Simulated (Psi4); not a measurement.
# SnH2OF (SMILES [OH][SnH][F]): U-revPBE0-D3(BJ)+ATM/def2-SV(P) (density fitting, core potential)

Aim: the energy change on altering one bond length of SnH2OF at U-revPBE0-D3(BJ)+ATM/def2-SV(P) (density fitting, core potential), from 2 runs. 

The calculation is run with Psi4 1.11.

3 further runs of the same task are left out: 1 that didn't finish, 2 set aside as unsound or not needed.

## 1. Starting point

The species is SnH2OF (5 atoms), meant as a doublet with charge 0. SMILES: `[OH][SnH][F]`. The shape is that of a PBE0-D4/def2-TZVP optimisation. This is one conformer, not always the lowest.

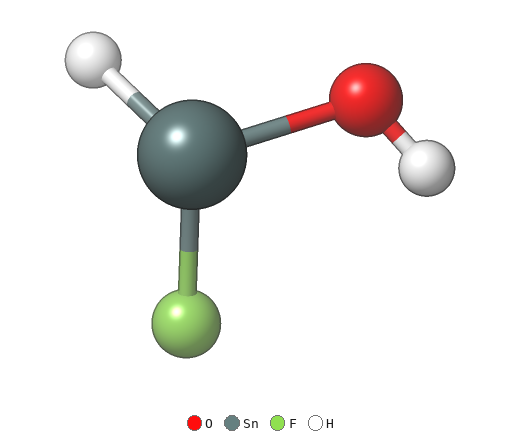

Viewed from a chosen angle; oxygen red, tin teal, fluorine green, hydrogen white.

## 2. Energy and forces at U-revPBE0-D3(BJ)+ATM/def2-SV(P) (density fitting, core potential)

Input file job.in:

```
memory 1600 mb

molecule {
  0 2
  O
  Sn 1 1.961557
  F 2 1.93412 1 102.48202
  H 1 0.961852 2 113.40607 3 -34.38693
  H 2 1.742247 3 106.50509 4 122.40792
  units angstrom
}

set {
  basis def2-SV(P)
  reference uks
  scf_type df
}

result, w = gradient("revpbe0-d3bjatm", return_wfn=True)
print_variables()
```

The run is started by

```console
$ psi4 job.in job.out -n 1
```

job.out:

```text
Psi4 1.11 release

gradient() will perform analytic gradient computation.

   => Loading Basis Set <=

    Name: DEF2-SV(P)
    Role: ORBITAL
    Keyword: BASIS

    !!!  WARNING: ECP capability is in beta. Please check occupations closely.  !!!

   => REVPBE0-D3(BJ)ATM: Empirical Dispersion <=

        s6 =       1.000000
        s8 =       1.758800
        a1 =       0.467900
        a2 =       3.761900
        s9 =       1.000000

         ---------------------------------------------------------
                                   SCF
                              UKS Reference
                        1 Threads,   1525 MiB Core
         ---------------------------------------------------------

  ==> Geometry <==

    Molecular point group: c1
    Full point group: C1

    Geometry (in Angstrom), charge = 0, multiplicity = 2:

       Center              X                  Y                   Z               Mass
    ------------   -----------------  -----------------  -----------------  -----------------
         O            0.006822122733     0.229391200156    -1.800211815439    15.994914619570
         SN           0.006822122733     0.229391200156     0.161345184561   119.902201630000
         F            0.006822122733    -1.659013707442     0.579372790543    18.998403162730
         H            0.505354401802    -0.499053236106    -2.182302825421     1.007825032230
         H           -1.553866008938     0.841383165667     0.635837543633     1.007825032230

  Running in c1 symmetry.

  Rotational constants: A =      0.35771  B =      0.19820  C =      0.13263 [cm^-1]
  Rotational constants: A =  10723.84960  B =   5941.73877  C =   3976.01381 [MHz]
  Nuclear repulsion =  134.684400678984190

  Charge       = 0
  Multiplicity = 2
  Electrons    = 41
  Nalpha       = 21
  Nbeta        = 20

  ==> Algorithm <==

  SCF Algorithm Type is DF.
  DIIS enabled.
  MOM disabled.
  Fractional occupation disabled.
  Guess Type is SAD.
  Energy threshold   = 1.00e-08
  Density threshold  = 1.00e-08
  Integral threshold = 1.00e-12

  ==> Primary Basis <==

  Basis Set: DEF2-SV(P)
    Blend: DEF2-SV(P)
    Number of shells: 26
    Number of basis functions: 58
    Number of Cartesian functions: 62
    Spherical Harmonics?: true
    Max angular momentum: 2

  Core potential: DEF2-SV(P)
    Number of shells: 4
    Number of ECP primitives: 18
    Number of ECP core electrons: 28
    Max angular momentum: 3

  ==> DFT Potential <==

   => LibXC <=

    Version 7.1.2

   => Composite Functional: REVPBE0-D3BJATM <=

   revPBE0 Hybrid GGA Exchange-Correlation Functional

    Deriv               =              1
    GGA                 =           TRUE
    Meta                =          FALSE

    Exchange Hybrid     =           TRUE
    MP2 Hybrid          =          FALSE

   => Exchange Functionals <=

    0.7500   XC_GGA_X_PBE_R

   => Exact (HF) Exchange <=

    0.2500               HF

   => Correlation Functionals <=

    1.0000     XC_GGA_C_PBE

   => LibXC Density Thresholds  <==

    XC_GGA_C_PBE:  1.00E-12
    XC_GGA_X_PBE_R:  1.00E-15

   => Molecular Quadrature <=

    Radial Scheme          =       TREUTLER
    Pruning Scheme         =           NONE
    Nuclear Scheme         =       TREUTLER

    Blocking Scheme        =         OCTREE
    BS radius alpha        =              1
    Pruning alpha          =              1
    Radial Points          =             75
    Spherical Points       =            302
    Total Points           =         108952
    Total Blocks           =            869
    Max Points             =            256
    Max Functions          =             57
    Weights Tolerance      =       1.00E-15

   => Loading Basis Set <=

    Name: (DEF2-SV(P) AUX)
    Role: JKFIT
    Keyword: DF_BASIS_SCF

  ==> Integral Setup <==

  DFHelper Memory: AOs need 0.012 GiB; user supplied 0.972 GiB.
  SCF_SUBTYPE=INCORE selected. In-core MEM_DF algorithm will be used.
  Using in-core AOs.

  ==> MemDFJK: Density-Fitted J/K Matrices <==

    J tasked:                   Yes
    K tasked:                   Yes
    wK tasked:                   No
    Memory [MiB]:               995
    Algorithm:                 Core
    Schwarz Cutoff:           1E-12
    Mask sparsity (%):       1.0702
    Fitting Condition:        1E-10

   => Auxiliary Basis Set <=

  Basis Set: (DEF2-SV(P) AUX)
    Blend: DEF2-UNIVERSAL-JKFIT
    Number of shells: 108
    Number of basis functions: 408
    Number of Cartesian functions: 535
    Spherical Harmonics?: true
    Max angular momentum: 5

  Cached 100.0% of DFT collocation blocks in 0.145 [GiB].

  Minimum eigenvalue in the overlap matrix is 3.7571835678E-02.
  Reciprocal condition number of the overlap matrix is 9.8675080464E-03.
    Using symmetric orthogonalization.

  ==> Pre-Iterations <==

  SCF Guess: Superposition of Atomic Densities via on-the-fly atomic UHF (no occupation information).

   -------------------------
    Irrep   Nso     Nmo
   -------------------------
     A         58      58
   -------------------------
    Total      58      58
   -------------------------

  ==> Iterations <==

                           Total Energy        Delta E     RMS |[F,P]|

   @DF-UKS iter SAD:  -388.54132340369461   -3.88541e+02   0.00000e+00
   @DF-UKS iter   1:  -390.09812361705804   -1.55680e+00   1.43580e-02 ADIIS/DIIS
   @DF-UKS iter   2:  -388.93314886815159    1.16497e+00   2.94563e-02 ADIIS/DIIS
   @DF-UKS iter   3:  -390.34167314879232   -1.40852e+00   4.63528e-03 ADIIS/DIIS
   @DF-UKS iter   4:  -390.36086271357476   -1.91896e-02   2.97905e-03 ADIIS/DIIS
   @DF-UKS iter   5:  -390.37126200057088   -1.03993e-02   4.88799e-04 ADIIS/DIIS
   @DF-UKS iter   6:  -390.37161024177163   -3.48241e-04   1.29958e-04 ADIIS/DIIS
   @DF-UKS iter   7:  -390.37164811644737   -3.78747e-05   2.39990e-05 DIIS
   @DF-UKS iter   8:  -390.37165104090133   -2.92445e-06   8.25025e-06 DIIS
   @DF-UKS iter   9:  -390.37165140616332   -3.65262e-07   2.79784e-06 DIIS
   @DF-UKS iter  10:  -390.37165145938360   -5.32203e-08   1.23628e-06 DIIS
   @DF-UKS iter  11:  -390.37165146534119   -5.95759e-09   3.06496e-07 DIIS
   @DF-UKS iter  12:  -390.37165146563615   -2.94961e-10   5.17254e-08 DIIS
   @DF-UKS iter  13:  -390.37165146565025   -1.40972e-11   1.49060e-08 DIIS
   @DF-UKS iter  14:  -390.37165146565138   -1.13687e-12   3.65947e-09 DIIS
  Energy and wave function converged.

  ==> Post-Iterations <==

   Electrons on quadrature grid:
      Nalpha   =   20.9999985756 ; deviation = -1.424e-06
      Nbeta    =   20.0000001732 ; deviation = 1.732e-07
      Ntotal   =   40.9999987488 ; deviation = -1.251e-06

   @Spin Contamination Metric:   5.060418372E-03
   @S^2 Expected:                7.500000000E-01
   @S^2 Observed:                7.550604184E-01
   @S   Expected:                5.000000000E-01
   @S   Observed:                5.000000000E-01

    Orbital Energies [Eh]
    ---------------------

    Alpha Occupied:

       1A    -24.722438     2A    -19.219235     3A     -5.176278
       4A     -3.510388     5A     -3.509382     6A     -3.506990
       7A     -1.146385     8A     -1.089484     9A     -1.073426
      10A     -1.071731    11A     -1.070896    12A     -1.050798
      13A     -0.978659    14A     -0.549723    15A     -0.466985
      16A     -0.406760    17A     -0.390878    18A     -0.383456
      19A     -0.359656    20A     -0.334008    21A     -0.249474

    Alpha Virtual:

      22A     -0.004779    23A      0.005843    24A      0.049529
      25A      0.106830    26A      0.176374    27A      0.214247
      28A      0.274537    29A      0.279575    30A      0.355039
      31A      0.367560    32A      0.399493    33A      0.452775
      34A      0.581344    35A      0.678133    36A      0.702955
      37A      1.019176    38A      1.033030    39A      1.171521
      40A      1.264045    41A      1.290424    42A      1.300038
      43A      1.403204    44A      1.700392    45A      2.594087
      46A      2.625774    47A      2.661218    48A      2.780584
      49A      3.029136    50A      3.131393    51A      3.134865
      52A      3.140400    53A      3.159391    54A      3.232694
      55A     14.504979    56A     14.906353    57A     15.275897
      58A     51.896392

    Beta Occupied:

       1A    -24.719957     2A    -19.215015     3A     -5.173995
       4A     -3.508483     5A     -3.506317     6A     -3.506083
       7A     -1.141393     8A     -1.085238     9A     -1.068959
      10A     -1.068672    11A     -1.067956    12A     -1.046273
      13A     -0.969449    14A     -0.536641    15A     -0.456771
      16A     -0.393485    17A     -0.381497    18A     -0.369855
      19A     -0.339096    20A     -0.324142

    Beta Virtual:

      21A     -0.134594    22A      0.010938    23A      0.018709
      24A      0.074612    25A      0.113022    26A      0.182502
      27A      0.233704    28A      0.282464    29A      0.290509
      30A      0.376352    31A      0.387095    32A      0.422782
      33A      0.475100    34A      0.593589    35A      0.687504
      36A      0.723019    37A      1.027001    38A      1.042767
      39A      1.174386    40A      1.269942    41A      1.293431
      42A      1.305048    43A      1.409226    44A      1.706043
      45A      2.601307    46A      2.634287    47A      2.673370
      48A      2.791455    49A      3.034082    50A      3.134385
      51A      3.138045    52A      3.146289    53A      3.163266
      54A      3.238120    55A     14.513106    56A     14.909523
      57A     15.278773    58A     51.898246

    Final Occupation by Irrep:
              A
    DOCC [    20 ]
    SOCC [     1 ]
    NA   [    21 ]
    NB   [    20 ]

  @DF-UKS Final Energy:  -390.37165146565138

   => Energetics <=

    Nuclear Repulsion Energy =            134.6844006789841899
    One-Electron Energy =                -889.4893774320380544
    Two-Electron Energy =                 393.2797737854660340
    DFT Exchange-Correlation Energy =     -28.8411611996144508
    Empirical Dispersion Energy =          -0.0052872984490389
    VV10 Nonlocal Energy =                  0.0000000000000000
    Total Energy =                       -390.3716514656513823

  UHF NO Occupations:
  HONO-2 :   19  A 1.9993536
  HONO-1 :   20  A 1.9983405
  HONO-0 :   21  A 1.0000000
  LUNO+0 :   22  A 0.0016595
  LUNO+1 :   23  A 0.0006464
  LUNO+2 :   24  A 0.0001141
  LUNO+3 :   25  A 0.0000406

Computation Completed

Properties will be evaluated at   0.000000,   0.000000,   0.000000 [a0]

Properties computed using the SCF density matrix

 Multipole Moments:

 ------------------------------------------------------------------------------------
     Multipole            Electronic (a.u.)      Nuclear  (a.u.)        Total (a.u.)
 ------------------------------------------------------------------------------------

 L = 1.  Multiply by 2.5417464519 to convert [e a0] to [Debye]
 Dipole X            :          1.8806328           -1.4786140            0.4020188
 Dipole Y            :         15.1268537          -14.5642278            0.5626259
 Dipole Z            :         13.7399086          -13.5761905            0.1637181
 Magnitude           :                                                    0.7106129

 ------------------------------------------------------------------------------------

	total time  =          6 seconds =       0.10 minutes

         ------------------------------------------------------------
                                   SCF GRAD
         ------------------------------------------------------------

  ==> Geometry <==

    Molecular point group: c1
    Full point group: C1

    Geometry (in Angstrom), charge = 0, multiplicity = 2:

       Center              X                  Y                   Z               Mass
    ------------   -----------------  -----------------  -----------------  -----------------
         O            0.006822122733     0.229391200156    -1.800211815439    15.994914619570
         SN           0.006822122733     0.229391200156     0.161345184561   119.902201630000
         F            0.006822122733    -1.659013707442     0.579372790543    18.998403162730
         H            0.505354401802    -0.499053236106    -2.182302825421     1.007825032230
         H           -1.553866008938     0.841383165667     0.635837543633     1.007825032230

  Nuclear repulsion =  134.684400678984190

  ==> Basis Set <==

  Basis Set: DEF2-SV(P)
    Blend: DEF2-SV(P)
    Number of shells: 26
    Number of basis functions: 58
    Number of Cartesian functions: 62
    Spherical Harmonics?: true
    Max angular momentum: 2

  Core potential: DEF2-SV(P)
    Number of shells: 4
    Number of ECP primitives: 18
    Number of ECP core electrons: 28
    Max angular momentum: 3

  ==> DFJKGrad: Density-Fitted SCF Gradients <==

    Gradient:                    1
    J tasked:                  Yes
    K tasked:                  Yes
    wK tasked:                  No
    Integrals threads:           1
    Memory [MiB]:             1144
    Schwarz Cutoff:          1E-12
    Fitting Condition:       1E-10

   => Auxiliary Basis Set <=

  Basis Set: (DEF2-SV(P) AUX)
    Blend: DEF2-UNIVERSAL-JKFIT
    Number of shells: 108
    Number of basis functions: 408
    Number of Cartesian functions: 535
    Spherical Harmonics?: true
    Max angular momentum: 5

  ==> DFT Potential <==

   => LibXC <=

    Version 7.1.2

   => Composite Functional: REVPBE0-D3BJATM <=

   revPBE0 Hybrid GGA Exchange-Correlation Functional

    Deriv               =              1
    GGA                 =           TRUE
    Meta                =          FALSE

    Exchange Hybrid     =           TRUE
    MP2 Hybrid          =          FALSE

   => Exchange Functionals <=

    0.7500   XC_GGA_X_PBE_R

   => Exact (HF) Exchange <=

    0.2500               HF

   => Correlation Functionals <=

    1.0000     XC_GGA_C_PBE

   => LibXC Density Thresholds  <==

    XC_GGA_C_PBE:  1.00E-12
    XC_GGA_X_PBE_R:  1.00E-15

   => Molecular Quadrature <=

    Radial Scheme          =       TREUTLER
    Pruning Scheme         =           NONE
    Nuclear Scheme         =       TREUTLER

    Blocking Scheme        =         OCTREE
    BS radius alpha        =              1
    Pruning alpha          =              1
    Radial Points          =             75
    Spherical Points       =            302
    Total Points           =         108952
    Total Blocks           =            869
    Max Points             =            256
    Max Functions          =             57
    Weights Tolerance      =       1.00E-15

  -Total Gradient:
     Atom            X                  Y                   Z
    ------   -----------------  -----------------  -----------------
       1        0.004164007614    -0.005796330060     0.009631519893
       2       -0.004000897319    -0.009981521806    -0.010277996648
       3       -0.000423961606     0.011544681298    -0.002498813804
       4       -0.004289369934     0.006177626300     0.004253245514
       5        0.004275627166    -0.001903151321    -0.001095330984

	total time  =          1 seconds =       0.02 minutes

  Variable Map:
  ----------------------------------------------------------------------------
  "CURRENT ENERGY"                                 =>    -390.371651465651
  "CURRENT REFERENCE ENERGY"                       =>    -390.371651465651
  "DD SOLVATION ENERGY"                            =>       0.000000000000
  "DFT FUNCTIONAL TOTAL ENERGY"                    =>    -390.366364167202
  "DFT TOTAL ENERGY"                               =>    -390.371651465651
  "DFT VV10 ENERGY"                                =>       0.000000000000
  "DFT XC ENERGY"                                  =>     -28.841161199614
  "DISPERSION CORRECTION ENERGY"                   =>      -0.005287298449
  "GRID ELECTRONS ALPHA"                           =>      20.999998575620
  "GRID ELECTRONS BETA"                            =>      20.000000173186
  "GRID ELECTRONS TOTAL"                           =>      40.999998748806
  "NUCLEAR REPULSION ENERGY"                       =>     134.684400678984
  "ONE-ELECTRON ENERGY"                            =>    -889.489377432038
  "PCM POLARIZATION ENERGY"                        =>       0.000000000000
  "PE ENERGY"                                      =>       0.000000000000
  "REVPBE0-D3(BJ)ATM DISPERSION CORRECTION ENERGY" =>      -0.005287298449
  "SCF ITERATION ENERGY"                           =>    -390.371651465651
  "SCF ITERATIONS"                                 =>      14.000000000000
  "SCF TOTAL ENERGY"                               =>    -390.371651465651
  "TWO-ELECTRON ENERGY"                            =>     393.279773785466
  "XC GRID RADIAL POINTS"                          =>      75.000000000000
  "XC GRID SPHERICAL POINTS"                       =>     302.000000000000
  "XC GRID TOTAL POINTS"                           =>  108952.000000000000

  Array Variable Map:
  ----------------------------------------------------------------------------
  "-D GRADIENT"                                    =>       0.000057031067 ... 0.000093746278 5 by 3
  "CURRENT DIPOLE"                                 =>       0.402018817276 ... 0.163718098717 1 by 3
  "CURRENT GRADIENT"                               =>       0.004164007614 ... -0.001095330984 5 by 3
  "DFT TOTAL GRADIENT"                             =>       0.004164007614 ... -0.001095330984 5 by 3
  "DISPERSION CORRECTION GRADIENT"                 =>       0.000057031067 ... 0.000093746278 5 by 3
  "REVPBE0-D3(BJ)ATM DISPERSION CORRECTION GRADIENT" =>       0.000057031067 ... 0.000093746278 5 by 3
  "SCF DIPOLE"                                     =>       0.402018817276 ... 0.163718098717 1 by 3
  "SCF TOTAL ENERGIES"                             =>    -388.541323403695 ... -390.371651465651 1 by 15
  "SCF TOTAL GRADIENT"                             =>       0.004164007614 ... -0.001095330984 5 by 3

    Psi4 run time: 0:00:06.78
```

It took 7.8 s on 1 thread of INTEL XEON PLATINUM 8581C at 2.10GHz (Emerald Rapids), shared host; peak memory 0.38 GiB.

(Continued in part 2 of 2.)
